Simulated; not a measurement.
# Geometry relaxation of CF2NSi

System: CF2NSi, multiplicity 2.
Method: B3LYP/6-31G*, UKS.

The geometry comes from this level: PBE0-D4/def2-TZVP. Figures and captions count atoms from 1; the log counts them from 0 in places.

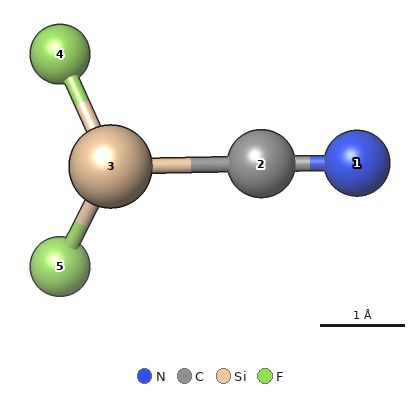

Fig. 1: The input geometry (ball-and-stick view, seen on its broad side; atoms are numbered from 1 in the order of the input). Bond lengths as drawn: C–N 1.15 Å, C–Si 1.84 Å and F–Si 1.58 Å.

## Summary

| quantity | value |
| --- | --- |
| outcome | converged |
| total energy | −582.081950 hartree |
| basis functions | 79 |
| largest force | 0.002 eV/Å |
| ⟨S²⟩ | 0.751 |
| SCF solution under orbital rotations | stable |
| HOMO (either spin) | −7.53 eV |
| LUMO (either spin) | −4.16 eV |
| dipole moment | 2.35 D |
| hardware | 1 thread of Intel Xeon @ 2.90GHz (Ice Lake), 16 GiB of memory available, shared host |
| wall time | 19 s |
| peak memory | 0.21 GiB |

## The input
```yaml
basis:
  gaussian:
    orbitals: "6-31G*"
crystal:
  periodic: [false, false, false]
  atoms:
    - {symbol: N, position_ang: [1.426100, -1.103800, 1.364300]}
    - {symbol: C, position_ang: [0.743000, -0.566400, 0.607500]}
    - {symbol: Si, position_ang: [-0.192800, 0.214100, -0.773500]}
    - {symbol: F, position_ang: [-1.655600, -0.382400, -0.757500]}
    - {symbol: F, position_ang: [-0.270900, 1.764900, -0.482300]}
magnetization:
  spin_polarized: true
  initial_magnetization: 1
hamiltonian:
  xc: {name: B3LYP}
relax:
  f_tol: 0.002
output: {orbitals: {seedname: orbitals}}
```

Run as:
```bash
dft run input.yaml --threads 1 --pin off --max-ram 3480MiB --events-out events.jsonl --progress --plain --runs-dir runs
```

## What the program printed
```
The last accepted step is kept in runs//last_step.txt (removed where the run ends without a failure and the disk answers)
Functional definition: B3LYP
  name "B3LYP"
  parameter a0 = 0.2
  parameter ax = 0.72
  parameter ac = 0.81
  exchange = (1 - a0 - ax)*slater_x + ax*b88_x + a0*exact_x
  correlation = (1 - ac)*vwn_rpa_c + ac*lyp_c
766 factors; integrals over basis functions are off by at most 2.0e-4 eV
mean field evaluation 1: about -15832.9342 eV, gradient 4.0e1 eV
mean field evaluation 2: about -15799.0426 eV, gradient 8.6e1 eV
mean field evaluation 4: about -15839.0962 eV, gradient 3.8e0 eV
mean field evaluation 8: about -15839.2317 eV, gradient 1.3e-1 eV
mean field evaluation 16: about -15839.2318 eV, gradient 5.4e-4 eV
mean field -15839.23183464 eV, -582.0810337062 hartree, gradient 5.6e-5 eV, S^2 0.751415; 0 other end points of the search recorded, 0 dependent functions left out
the calculation of the forces begins
reference -15839.23203624 eV, -582.0810411147 hartree; 23, 22 occupied and 56, 57 virtual orbitals, 766 factors
relax step   1: F+E_penalty+E_count = -15839.23183464 eV  Δ(F+E_penalty+E_count) = +0.000e0 eV  max|allowed force component| = 9.739e-1 eV/Å  Δτ_max = 0.0000 Å  (32 SCF iters, accepted)
these checks for a lower state are left out or cut short: starts, cluster_reference, orbital_swaps, neighbouring_geometries, increment
766 factors; integrals over basis functions are off by at most 2.1e-4 eV
mean field -15839.25135301 eV, -582.0817509930 hartree, gradient 1.3e-5 eV, S^2 0.751486; 0 other end points of the search recorded, 0 dependent functions left out
the calculation of the forces begins
reference -15839.25155468 eV, -582.0817584041 hartree; 23, 22 occupied and 56, 57 virtual orbitals, 766 factors
relax step   2: F+E_penalty+E_count = -15839.25135301 eV  Δ(F+E_penalty+E_count) = -1.952e-2 eV  max|allowed force component| = 4.281e-1 eV/Å  Δτ_max = 0.0143 Å  (35 SCF iters, accepted)
these checks for a lower state are left out or cut short: starts, cluster_reference, orbital_swaps, neighbouring_geometries, increment
766 factors; integrals over basis functions are off by at most 2.3e-4 eV
mean field evaluation 32: about -15839.2565 eV, gradient 1.5e-4 eV
mean field -15839.25647615 eV, -582.0819392649 hartree, gradient 1.2e-5 eV, S^2 0.751489; 0 other end points of the search recorded, 0 dependent functions left out
the calculation of the forces begins
reference -15839.25667775 eV, -582.0819466734 hartree; 23, 22 occupied and 56, 57 virtual orbitals, 766 factors
relax step   3: F+E_penalty+E_count = -15839.25647615 eV  Δ(F+E_penalty+E_count) = -5.123e-3 eV  max|allowed force component| = 4.083e-2 eV/Å  Δτ_max = 0.0094 Å  (36 SCF iters, accepted)
these checks for a lower state are left out or cut short: starts, cluster_reference, orbital_swaps, neighbouring_geometries, increment
766 factors; integrals over basis functions are off by at most 2.3e-4 eV
mean field -15839.25655468 eV, -582.0819421509 hartree, gradient 8.6e-5 eV, S^2 0.751486; 0 other end points of the search recorded, 0 dependent functions left out
the calculation of the forces begins
reference -15839.25675628 eV, -582.0819495596 hartree; 23, 22 occupied and 56, 57 virtual orbitals, 766 factors
relax step   4: F+E_penalty+E_count = -15839.25655468 eV  Δ(F+E_penalty+E_count) = -7.853e-5 eV  max|allowed force component| = 9.048e-3 eV/Å  Δτ_max = 0.0015 Å  (26 SCF iters, accepted)
these checks for a lower state are left out or cut short: starts, cluster_reference, orbital_swaps, neighbouring_geometries, increment
766 factors; integrals over basis functions are off by at most 2.3e-4 eV
mean field -15839.25655889 eV, -582.0819423055 hartree, gradient 1.6e-5 eV, S^2 0.751486; 0 other end points of the search recorded, 0 dependent functions left out
the calculation of the forces begins
reference -15839.25676050 eV, -582.0819497144 hartree; 23, 22 occupied and 56, 57 virtual orbitals, 766 factors
relax step   5: F+E_penalty+E_count = -15839.25655889 eV  Δ(F+E_penalty+E_count) = -4.208e-6 eV  max|allowed force component| = 6.627e-3 eV/Å  Δτ_max = 0.0003 Å  (23 SCF iters, accepted)
these checks for a lower state are left out or cut short: starts, cluster_reference, orbital_swaps, neighbouring_geometries, increment
766 factors; integrals over basis functions are off by at most 2.3e-4 eV
mean field -15839.25656193 eV, -582.0819424171 hartree, gradient 2.6e-5 eV, S^2 0.751485; 0 other end points of the search recorded, 0 dependent functions left out
the calculation of the forces begins
reference -15839.25676354 eV, -582.0819498264 hartree; 23, 22 occupied and 56, 57 virtual orbitals, 766 factors
relax step   6: F+E_penalty+E_count = -15839.25656193 eV  Δ(F+E_penalty+E_count) = -3.035e-6 eV  max|allowed force component| = 1.681e-3 eV/Å  Δτ_max = 0.0007 Å  (24 SCF iters, accepted)
766 factors; integrals over basis functions are off by at most 2.3e-4 eV
mean field evaluation 64: about -15839.2566 eV, gradient 5.8e-4 eV
```

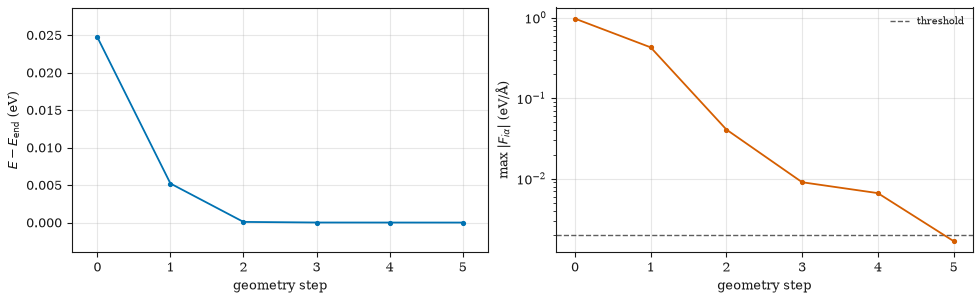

Fig. 2: Progress of the relaxation, step by step (the first geometry is step 0 here and step 1 in the log).

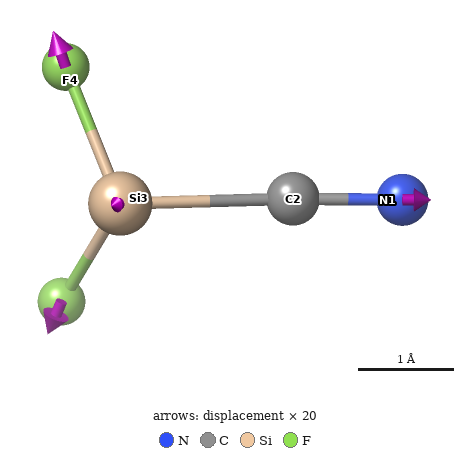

Fig. 3: The starting structure with the displacements as pink arrows, magnified 20 times (ball-and-stick view, seen at a tilt). The two geometries are laid on each other by the best rigid fit. The largest moves after the best rigid fit, 0.020 Å, are those of F4 and F5. By element the largest moves are F 0.020 Å, N 0.015 Å, Si 0.007 Å, C 0.004 Å. Among the contacts that change: Si3–F4 1.580 → 1.600 Å, N1–C2 1.152 → 1.164 Å, C2–Si3 1.842 → 1.851 Å. The energy falls by 0.025 eV in 5 geometry steps. Largest force component: 0.97 eV/Å at the start, 0.0017 eV/Å at the end. (Atoms are counted from 1 in the order of the input.)

```
mean field -15839.25656193 eV, -582.0819424171 hartree, gradient 2.6e-5 eV, S^2 0.751485; 1 other end points of the search recorded, 0 dependent functions left out
the calculation of the forces begins
reference -15839.25676354 eV, -582.0819498264 hartree; 23, 22 occupied and 56, 57 virtual orbitals, 766 factors
Total energy: -15839.25676354 eV, -582.0819498264 hartree
Atom 0 at     1.435001    -1.110869     1.374426 Å, force     0.000002    -0.000079     0.000534 eV/Å
Atom 1 at     0.745862    -0.568366     0.608830 Å, force     0.000185     0.000067    -0.001366 eV/Å
Atom 2 at    -0.192742     0.214945    -0.780414 Å, force    -0.000067    -0.000173     0.001681 eV/Å
Atom 3 at    -1.671741    -0.394165    -0.761804 Å, force    -0.000061     0.000087    -0.000424 eV/Å
Atom 4 at    -0.266580     1.784855    -0.482538 Å, force    -0.000058     0.000097    -0.000425 eV/Å
Dipole moment:    -0.094911     0.120652    -0.463887 e Å
```

## Trajectory as extended XYZ (Å, eV, eV/Å), 6 frames, from step=1 to step=6
```
5
Properties=species:S:1:pos:R:3:forces:R:3 step=1 energy=-15839.23184
N     1.4261   -1.1038    1.3643    0.8742  -0.6885   0.9739
C     0.7430   -0.5664    0.6075   -0.7722   0.6046  -0.8306
Si   -0.1928    0.2141   -0.7735    0.6127  -0.3589  -0.2818
F    -1.6556   -0.3824   -0.7575   -0.7101  -0.3254  -0.0009
F    -0.2709    1.7649   -0.4823   -0.0046   0.7682   0.1394
5
Properties=species:S:1:pos:R:3:forces:R:3 step=2 energy=-15839.25135
N     1.4350   -1.1106    1.3731   -0.0634   0.0503  -0.0746
C     0.7444   -0.5673    0.6079    0.1001  -0.0825   0.1412
Si   -0.1944    0.2155   -0.7764    0.3612  -0.2128  -0.1567
F    -1.6643   -0.3859   -0.7615   -0.3961  -0.1832   0.0059
F    -0.2709    1.7748   -0.4846   -0.0018   0.4281   0.0842
5
Properties=species:S:1:pos:R:3:forces:R:3 step=3 energy=-15839.25648
N     1.4359   -1.1115    1.3747   -0.0247   0.0196  -0.0291
C     0.7463   -0.5687    0.6092    0.0253  -0.0213   0.0400
Si   -0.1926    0.2147   -0.7790    0.0292  -0.0153  -0.0275
F    -1.6714   -0.3919   -0.7626   -0.0357  -0.0237   0.0041
F    -0.2683    1.7838   -0.4837    0.0059   0.0408   0.0124
5
Properties=species:S:1:pos:R:3:forces:R:3 step=4 energy=-15839.25655
N     1.4352   -1.1110    1.3746   -0.0023   0.0017  -0.0022
C     0.7461   -0.5685    0.6090    0.0034  -0.0026   0.0038
Si   -0.1923    0.2146   -0.7803   -0.0090   0.0058  -0.0002
F    -1.6718   -0.3932   -0.7619    0.0026  -0.0046  -0.0010
F    -0.2675    1.7846   -0.4828    0.0054  -0.0003  -0.0004
5
Properties=species:S:1:pos:R:3:forces:R:3 step=5 energy=-15839.25656
N     1.4352   -1.1110    1.3745    0.0001  -0.0002   0.0005
C     0.7461   -0.5685    0.6090   -0.0002   0.0002  -0.0002
Si   -0.1924    0.2147   -0.7803   -0.0066   0.0042   0.0002
F    -1.6719   -0.3935   -0.7620    0.0032  -0.0024  -0.0003
F    -0.2672    1.7847   -0.4828    0.0035  -0.0019  -0.0002
5
Properties=species:S:1:pos:R:3:forces:R:3 step=6 energy=-15839.25656
N     1.4350   -1.1109    1.3744    0.0000  -0.0001   0.0005
C     0.7459   -0.5684    0.6088    0.0002   0.0001  -0.0014
Si   -0.1927    0.2149   -0.7804   -0.0001  -0.0002   0.0017
F    -1.6717   -0.3942   -0.7618   -0.0001   0.0001  -0.0004
F    -0.2666    1.7849   -0.4825   -0.0001   0.0001  -0.0004
```

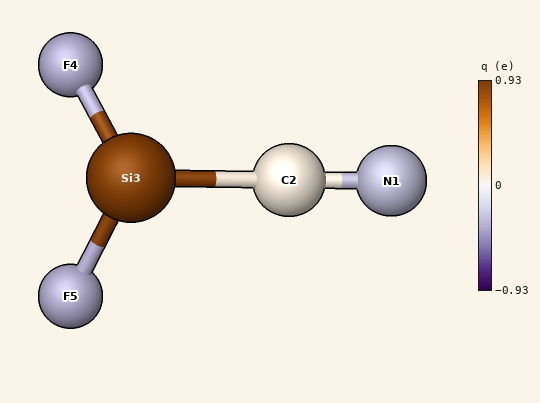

Fig. 4: Mulliken charges, as the colour of each atom (ball-and-stick view, seen on its broad side; atoms are numbered from 1 in the order of the input; Mulliken charges depend strongly on the basis). By element: N −0.28, C +0.07, Si +0.89 and F −0.34 e.
